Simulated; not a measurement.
# Calculations on SiH7OF

**1. Relaxation**

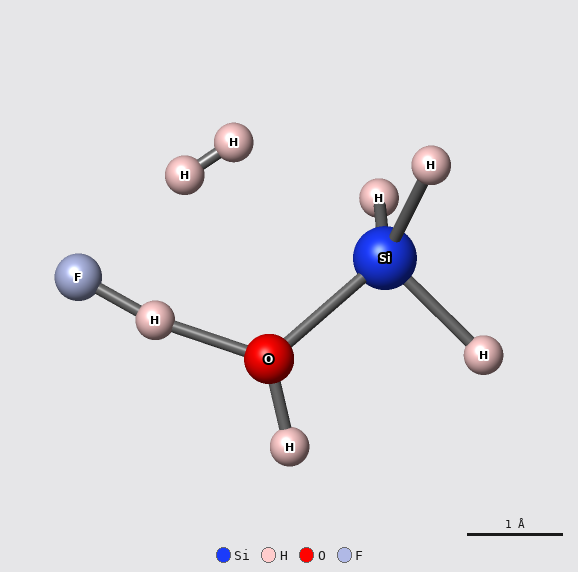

This is the input geometry for a relaxation of SiH7OF (started from a transition state, displaced along its imaginary mode). A ball-and-stick model, seen face on.

All numbers below come from RKS PBE0-D4/def2-TZVP.

Input
```yaml
crystal:
  periodic: [false, false, false]
  atoms:
    - {symbol: Si, position_ang: [-0.908572, 0.413466, 0.262435]}
    - {symbol: H, position_ang: [0.106267, -1.278411, 0.715326]}
    - {symbol: H, position_ang: [-1.789767, -0.625746, -0.354902]}
    - {symbol: H, position_ang: [-1.477719, 1.702582, -0.140080]}
    - {symbol: H, position_ang: [-1.009785, 0.377298, 1.759741]}
    - {symbol: H, position_ang: [1.386951, -0.297817, -0.567008]}
    - {symbol: O, position_ang: [0.611005, 0.699215, -0.411682]}
    - {symbol: H, position_ang: [0.611730, -1.311007, 0.353571]}
    - {symbol: F, position_ang: [1.839277, -1.118741, -0.589228]}
    - {symbol: H, position_ang: [0.630713, 1.439161, -1.028275]}
basis:
  gaussian: {orbitals: def2-TZVP}
hamiltonian: {xc: pbe0, dispersion: d4}
relax: {f_tol: 0.005, max_steps: 200}
```

**Where does the relaxation end?**

H2 moves most after the best rigid fit: 1.22 Å. By element the largest moves are H 1.22 Å, F 0.73 Å, Si 0.48 Å, O 0.31 Å. Near-neighbour distances that change, for instance: Si1–H2 2.024 → 3.607 Å, H6–O7 1.273 → 1.670 Å, H2–H8 0.622 → 0.748 Å, Si1–H4 1.466 → 1.485 Å. Among the angles between lasting bonds that change: H4–Si1–O7 95.2° → 109.8°, H3–Si1–O7 118.9° → 105.1°, H5–Si1–O7 117.6° → 110.5°. Among other motions, groups turn about Si1–O7 by about 75°. The energy falls by 39.0 kcal/mol in 24 accepted moves (26 points after the start). The largest force component goes from 6.3 to 0.0047 eV/Å. The line search rejected the trial steps at points 13, 16 of the run, counted from 0.

Step by step:

```json
{"step": "0", "E − E(0), kcal/mol": "0.00", "largest force component, eV/Å": "6.3140", "note": ""}
{"step": "1", "E − E(0), kcal/mol": "-24.85", "largest force component, eV/Å": "0.7881", "note": ""}
{"step": "2", "E − E(0), kcal/mol": "-32.00", "largest force component, eV/Å": "1.0070", "note": ""}
{"step": "3", "E − E(0), kcal/mol": "-36.41", "largest force component, eV/Å": "0.5402", "note": ""}
{"step": "4", "E − E(0), kcal/mol": "-38.00", "largest force component, eV/Å": "0.2684", "note": ""}
{"step": "5", "E − E(0), kcal/mol": "-38.43", "largest force component, eV/Å": "0.2170", "note": ""}
{"step": "6", "E − E(0), kcal/mol": "-38.46", "largest force component, eV/Å": "0.1665", "note": ""}
{"step": "7", "E − E(0), kcal/mol": "-38.59", "largest force component, eV/Å": "0.0554", "note": ""}
{"step": "8", "E − E(0), kcal/mol": "-38.62", "largest force component, eV/Å": "0.0439", "note": ""}
{"step": "9", "E − E(0), kcal/mol": "-38.69", "largest force component, eV/Å": "0.4198", "note": ""}
{"step": "10", "E − E(0), kcal/mol": "-38.79", "largest force component, eV/Å": "0.1613", "note": ""}
{"step": "11", "E − E(0), kcal/mol": "-38.81", "largest force component, eV/Å": "0.1345", "note": ""}
{"step": "12", "E − E(0), kcal/mol": "-38.87", "largest force component, eV/Å": "0.1559", "note": ""}
{"step": "13", "E − E(0), kcal/mol": "-38.86", "largest force component, eV/Å": "0.4243", "note": "rejected"}
{"step": "14", "E − E(0), kcal/mol": "-38.89", "largest force component, eV/Å": "0.0295", "note": ""}
{"step": "15", "E − E(0), kcal/mol": "-38.96", "largest force component, eV/Å": "0.0454", "note": ""}
{"step": "16", "E − E(0), kcal/mol": "-38.77", "largest force component, eV/Å": "0.7745", "note": "rejected"}
{"step": "17", "E − E(0), kcal/mol": "-38.98", "largest force component, eV/Å": "0.0744", "note": ""}
{"step": "18", "E − E(0), kcal/mol": "-38.99", "largest force component, eV/Å": "0.1596", "note": ""}
{"step": "19", "E − E(0), kcal/mol": "-39.00", "largest force component, eV/Å": "0.1143", "note": ""}
{"step": "20", "E − E(0), kcal/mol": "-39.03", "largest force component, eV/Å": "0.0634", "note": ""}
{"step": "21", "E − E(0), kcal/mol": "-39.03", "largest force component, eV/Å": "0.0702", "note": ""}
{"step": "22", "E − E(0), kcal/mol": "-39.04", "largest force component, eV/Å": "0.0554", "note": ""}
{"step": "23", "E − E(0), kcal/mol": "-39.05", "largest force component, eV/Å": "0.0223", "note": ""}
{"step": "24", "E − E(0), kcal/mol": "-39.05", "largest force component, eV/Å": "0.0184", "note": ""}
{"step": "25", "E − E(0), kcal/mol": "-39.05", "largest force component, eV/Å": "0.0082", "note": ""}
{"step": "26", "E − E(0), kcal/mol": "-39.05", "largest force component, eV/Å": "0.0047", "note": ""}
```

Final geometry:

```xyz
10

Si   -1.1484    0.7765    0.0540
H     0.5163   -2.0434    1.5669
H    -1.6603   -0.4897   -0.5076
H    -1.9536    1.9339   -0.4118
H    -1.1569    0.7467    1.5379
H     1.3283   -0.3790   -1.0634
O     0.4120    0.9076   -0.5201
H     0.9081   -1.9993    0.9315
F     1.8310   -1.1323   -1.3179
H     0.9236    1.6790   -0.2696
```

After the run, drawn alike:

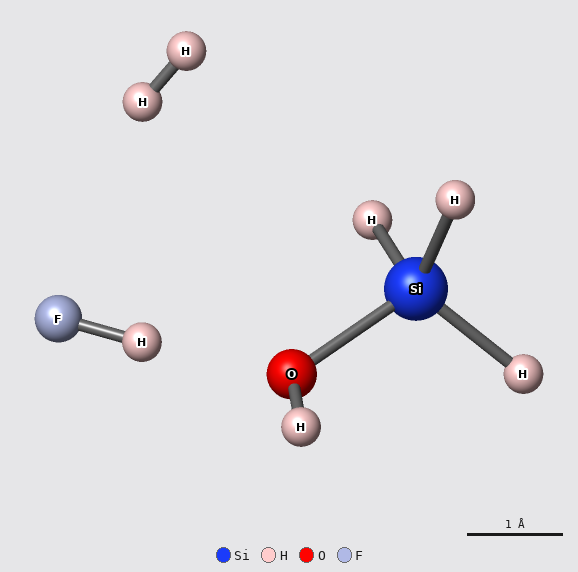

**2. Relaxation**

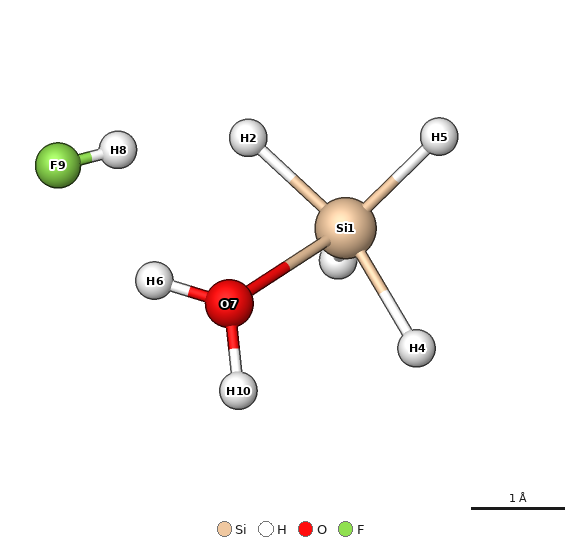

This is the input geometry for a relaxation of SiH₇OF (started from a transition state, displaced along its imaginary mode). Style: ball-and-stick. Shown at a tilt.

Level of theory: RKS PBE0-D4/def2-TZVP.

Input
```yaml
crystal:
  periodic: [false, false, false]
  atoms:
    - {symbol: Si, position_ang: [-0.936066, 0.157760, 0.423952]}
    - {symbol: H, position_ang: [-0.095403, -0.971259, 0.706914]}
    - {symbol: H, position_ang: [-1.945828, -0.620294, -0.354610]}
    - {symbol: H, position_ang: [-1.332068, 1.578068, -0.131288]}
    - {symbol: H, position_ang: [-1.179190, 0.442275, 1.864597]}
    - {symbol: H, position_ang: [1.286167, 0.154781, -0.646860]}
    - {symbol: O, position_ang: [0.736655, 0.769900, -0.441079]}
    - {symbol: H, position_ang: [1.099529, -1.439624, 0.028748]}
    - {symbol: F, position_ang: [1.699128, -1.534752, -0.343083]}
    - {symbol: H, position_ang: [0.667177, 1.463143, -1.107393]}
basis:
  gaussian: {orbitals: def2-TZVP}
hamiltonian: {xc: pbe0, dispersion: d4}
relax: {f_tol: 0.005, max_steps: 200}
```

**What does the optimiser find from here?**

The largest move after the best rigid fit is that of H6, 1.70 Å. By element the largest moves are H 1.70 Å, O 1.33 Å, Si 0.83 Å, F 0.70 Å. Among the contacts that change: Si1–O7 1.980 → 4.037 Å, H8–F9 0.712 → 0.947 Å, H6–O7 0.850 → 0.961 Å, Si1–H4 1.576 → 1.490 Å. Bonds break: Si1–O7 (1.98 → 4.04 Å). Among the angles between lasting bonds that change: H2–Si1–H4 157.7° → 109.8°, H2–Si1–H3 95.1° → 111.9°, H2–Si1–H5 93.2° → 109.4°. The energy falls by 102.2 kcal/mol in 37 accepted moves (43 points after the start). Largest force component: 25 eV/Å at the start, 0.0027 eV/Å at the end. The line search rejected the trial steps at points 4, 13, 18, 22, 26, 29 of the run, counted from 0.

The structure at the end:

```xyz
10

Si   -1.4458   -0.1459    1.0019
H    -0.6716   -0.8697    2.0344
H    -1.9304   -1.0546   -0.0616
H    -0.6037    0.9251    0.3976
H    -2.6094    0.5280    1.6388
H     1.7927    0.8728   -2.1073
O     1.8506    0.7286   -1.1591
H     1.3891   -0.7636   -0.6580
F     1.0011   -1.5626   -0.3306
H     1.2275    1.3420   -0.7562
```

The end point in the same view:

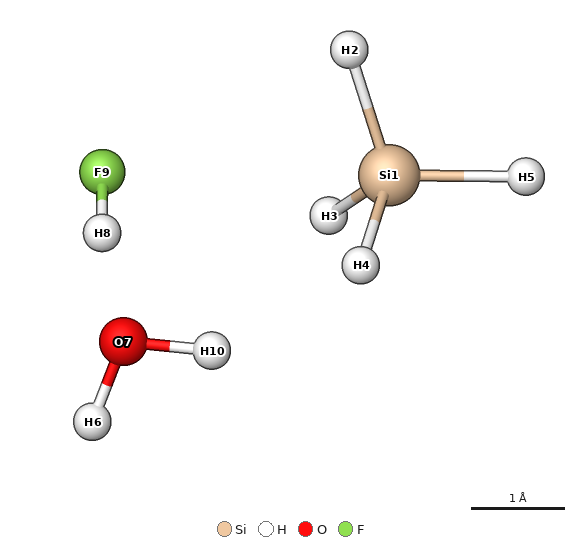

**3. Reaction**

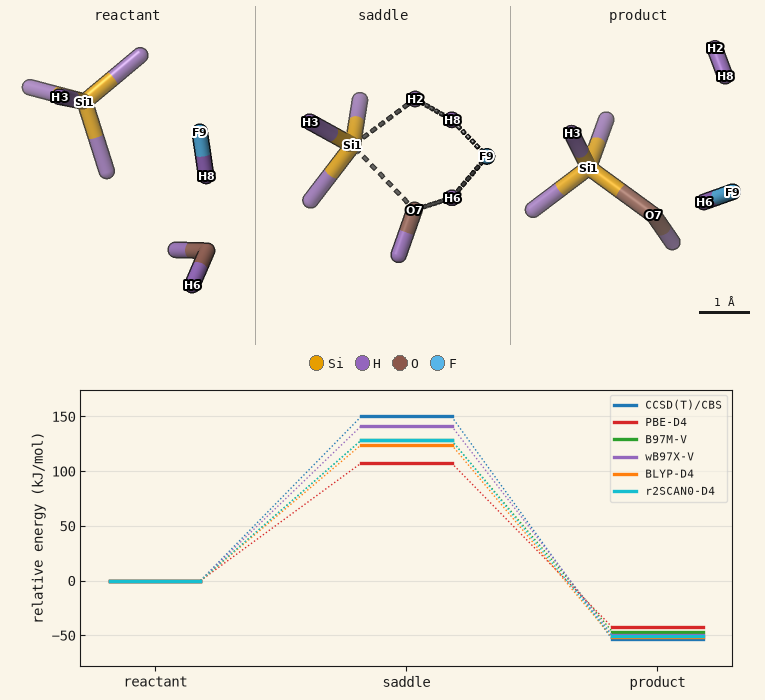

A reaction step of SiH7OF, with its energy diagram. The picture is a stick view, seen from a free direction. Dashed sticks mark bonds that form or break.

Stationary points at PBE0-D4/def2-TZVP, single-point energies with CCSD(T)/CBS, PBE-D4, B97M-V, wB97X-V, BLYP-D4, r2SCAN0-D4 (def2-TZVPP where no basis is named). The energies are electronic, without zero-point or thermal terms, and both ends are the minima reached downhill from the saddle, with any fragments still in contact. CCSD(T)/CBS stands for a frozen-core estimate: MP2 correlation extrapolated from def2-TZVPP and def2-QZVPP, CCSD(T) minus MP2 from the smaller set.

Question: Describe the step and its energetics.

Answer: Counted by bonded pieces, the reactant holds HF + H₂O + SiH₄ and the product holds HF + H₂ + SiH₄O. From the reactant over the saddle to the product, bonds form: O–Si (4.04 → 1.83 → 1.67 Å), H–H (3.39 → 1.03 → 0.75 Å), F–H (3.12 → 1.34 → 0.94 Å). Bonds break: H–Si (1.48 → 1.73 → 3.61 Å), H–O (0.96 → 1.06 → 1.67 Å), F–H (0.95 → 1.13 → 2.58 Å). The saddle has one imaginary mode, 901i cm⁻¹. With CCSD(T)/CBS the barrier is 150.0 kJ/mol from the reactant and 203.7 kJ/mol from the product, and the product lies 53.7 kJ/mol below the reactant.

```csv
level,barrier from the reactant (kJ/mol),barrier from the product (kJ/mol),the product less the reactant (kJ/mol)
CCSD(T)/CBS,150.0,203.7,−53.7
PBE-D4,107.4,150.0,−42.5
B97M-V,128.2,174.8,−46.6
wB97X-V,141.3,191.1,−49.8
BLYP-D4,124.1,176.0,−51.8
r2SCAN0-D4,128.3,178.9,−50.6
```

Against CCSD(T)/CBS, wB97X-V comes closest on the barrier from the reactant (−8.7 kJ/mol) and PBE-D4 misses most (−42.6 kJ/mol).

Wall time of the runs with 10 atoms in the input, where recorded: PBE-D4/def2-TZVPP (3 runs), 1.1 s each; BLYP-D4/def2-TZVPP (3 runs), 1.1 to 1.2 s each; r2SCAN0-D4/def2-TZVPP (3 runs), 2.6 to 3 s each; wB97X-V/def2-TZVPP (3 runs), 4.1 to 4.3 s each; B97M-V/def2-TZVPP (3 runs), 4.4 to 5.5 s each; PBE0-D4/def2-TZVP (2 runs), 39 to 58 s each; PBE0-D4/def2-TZVP vibrational analysis (3 runs), 49 to 57 s each. They ran on 4 threads (processor not recorded). The times give a sense of scale, and aren't a controlled comparison. The program was a development build.
